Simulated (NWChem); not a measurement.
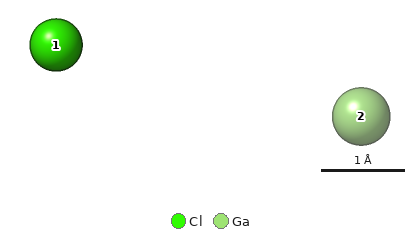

The structure (ball-and-stick view, seen at an oblique angle; atoms are numbered from 1 in the order of the input). Sticks are drawn by distance; a stretched bond gets none, so the picture shows separate pieces.

**Single-point calculation of GaCl**

System: GaCl.
Method: HF/STO-3G, RHF (NWChem 7.3.0).

A bond length was changed on purpose from its optimised value.

The program's output:
```
Northwest Computational Chemistry Package (NWChem) 7.3.0
             --------------------------------------------------------

           Job information
           ---------------

    nwchem branch   = 7.3.0
    use scalapack   = T
    input           = test.nw
    prefix          = test.
    data base       = ./test.db
    status          = startup
    nproc           =        1

           Memory information
           ------------------

    heap     =     72089594 doubles =      550.0 Mbytes
    stack    =     72089599 doubles =      550.0 Mbytes
    global   =    144179200 doubles =     1100.0 Mbytes (distinct from heap & stack)
    total    =    288358393 doubles =     2200.0 Mbytes
    verify   = yes
    hardfail = no

           Directory information
           ---------------------

  0 permanent = .
  0 scratch   = .

                                NWChem Input Module
                                -------------------

                                      ClGa hf
                                      -------

 Scaling coordinates for geometry "geometry" by  1.889725989
 (inverse scale =  0.529177249)

                             Geometry "geometry" -> ""
                             -------------------------

 Output coordinates in angstroms (scale by  1.889725989 to convert to a.u.)

  No.       Tag          Charge          X              Y              Z
 ---- ---------------- ---------- -------------- -------------- --------------
    1 Cl                  17.0000     0.00000000     0.00000000    -1.79614000
    2 Ga                  31.0000     0.00000000     0.00000000     2.19216000

      Atomic Mass
      -----------

      Cl                34.968850
      Ga                68.925700

 Effective nuclear repulsion energy (a.u.)      69.9236291710

            Nuclear Dipole moment (a.u.)
            ----------------------------
        X                 Y               Z
 ---------------- ---------------- ----------------
     0.0000000000     0.0000000000    70.7184219857

            XYZ format geometry
            -------------------
     2
 geometry
 Cl                    0.00000000     0.00000000    -1.79614000
 Ga                    0.00000000     0.00000000     2.19216000

 Summary of "ao basis" -> "" (spherical)
 ------------------------------------------------------------------------------
       Tag                 Description            Shells   Functions and Types
 ---------------- ------------------------------  ------  ---------------------
 *                           STO-3G                   on all atoms

                      Basis "ao basis" -> "ao basis" (spherical)
                      -----
  [basis functions not shown]

 Summary of "ao basis" -> "ao basis" (spherical)
 ------------------------------------------------------------------------------
       Tag                 Description            Shells   Functions and Types
 ---------------- ------------------------------  ------  ---------------------
 Cl                          STO-3G                  5        9   3s2p
 Ga                          STO-3G                  8       18   4s3p1d

                                 NWChem SCF Module
                                 -----------------

                                      ClGa hf

  ao basis        = "ao basis"
  functions       =    27
  atoms           =     2
  closed shells   =    24
  open shells     =     0
  charge          =   0.00
  wavefunction    = RHF
  input vectors   = atomic
  output vectors  = ./test.movecs
  use symmetry    = F
  symmetry adapt  = F

 Forming initial guess at       0.0s

 Starting SCF solution at       0.1s

  ga_iter_lsolve: convergence stagnant ... aborting solve

       Final RHF  results
       ------------------

         Total SCF energy =  -2355.265066367926
      One-electron energy =  -3441.457798239324
      Two-electron energy =   1016.269102700362
 Nuclear repulsion energy =     69.923629171036

        Time for solution =      4.6s

 Task  times  cpu:        4.7s     wall:        4.7s
 Total times  cpu:        4.7s     wall:        4.7s
```

This output came from the following input.

Input file:
```
start test
title "ClGa hf"
memory 2200 mb
geometry units angstroms noautosym nocenter noautoz
  Cl    0.000000    0.000000   -1.796140
  Ga    0.000000    0.000000    2.192160
end
basis spherical bse
  * library STO-3G
end
scf
  thresh 1e-08
  maxiter 80
  print low
end
task scf energy
```

Command:
```bash
nwchem test.nw > test.out
```

Results in brief:

```json
{"quantity": "outcome", "value": "converged"}
{"quantity": "total energy", "value": "−2355.265066 hartree"}
{"quantity": "basis functions", "value": "27"}
{"quantity": "SCF solution under orbital rotations", "value": "unstable"}
{"quantity": "hardware", "value": "1 thread of Intel Xeon @ 2.60GHz (Ice Lake), 24 GiB of memory available, shared host"}
{"quantity": "wall time", "value": "5.4 s"}
{"quantity": "peak memory", "value": "0.098 GiB"}
```

Remarks:

Further notes kept with the run: mean-field state is internally unstable, a lower solution exists.
